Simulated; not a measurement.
## Single-point calculation, with input and output: InClF

InClF, multiplicity 2, computed with MP2/def2-TZVP, UHF, core potentials def2-TZVP.

The geometry was optimised with B3LYP/def2-SVP.

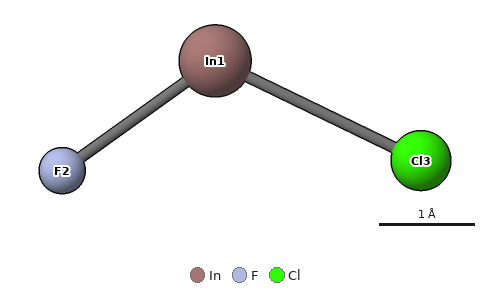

Figure 1. The structure (ball-and-stick view, seen on its broad side; atoms are numbered from 1 in the order of the input). Sticks mark near contacts. Bond lengths as drawn: Cl–In 2.41 Å and F–In 1.98 Å.

The input
```yaml
basis:
  gaussian: {orbitals: def2-TZVP}
crystal:
  periodic: [false, false, false]
  atoms:
    - symbol: In
      position_ang: [0.080147, -0.029644, 0.097781]
    - symbol: F
      position_ang: [0.843247, -1.759343, -0.505121]
    - symbol: Cl
      position_ang: [-1.456095, 1.114088, -1.362459]
magnetization: {spin_polarized: true, initial_magnetization: 1}
correlation: {method: mp2, frozen_orbitals: {Cl: 5, F: 1, In: 4}}
```

Machine: 1 thread of Arm Neoverse V1, 24 GiB of memory available, shared host.

Run as:
```bash
dft run molecule.yaml --threads 1 --pin off --max-ram 3480MiB --events-out events.jsonl --progress --plain --runs-dir runs
```

Output
```
Functional definition: HF
  name "HF"
  exchange = exact_x
  correlation = 0
906 factors; integrals over basis functions are off by at most 9.1e-4 eV
mean field evaluation 1: about -20358.8714 eV, gradient 2.6e1 eV
mean field evaluation 2: about -20358.8770 eV, gradient 2.6e1 eV
mean field evaluation 4: about -20361.6654 eV, gradient 2.2e0 eV
mean field evaluation 8: about -20361.7772 eV, gradient 2.3e-1 eV
mean field -20361.77896331 eV, -748.2815751920 hartree, gradient 2.1e-6 eV, S^2 0.760250; 0 other end points of the search recorded, 0 dependent functions left out
10 core orbitals not correlated: weight in the atoms' cores, before any rotation towards them, 1.000 or more for the frozen orbitals, at most 0.000 for the correlated occupied ones
reference -20361.77896331 eV, -748.2815751920 hartree; 14, 13 occupied and 94, 95 virtual orbitals, 906 factors
second order -18.81202093 eV of doubles, -0.00000000 eV of singles
Total energy: -20380.59098424 eV, -748.9729042100 hartree
```

Results in brief

| quantity | value |
| --- | --- |
| outcome | converged |
| total energy | −748.972904 hartree |
| SCF energy | −748.281575 hartree |
| MP2 energy | −748.972904 hartree |
| correlation energy | −0.691329 hartree |
| basis functions | 118 |
| ⟨S²⟩ | 0.760 |
| SCF solution under orbital rotations | stable |
| wall time | 3.9 s |
| peak memory | 0.24 GiB |
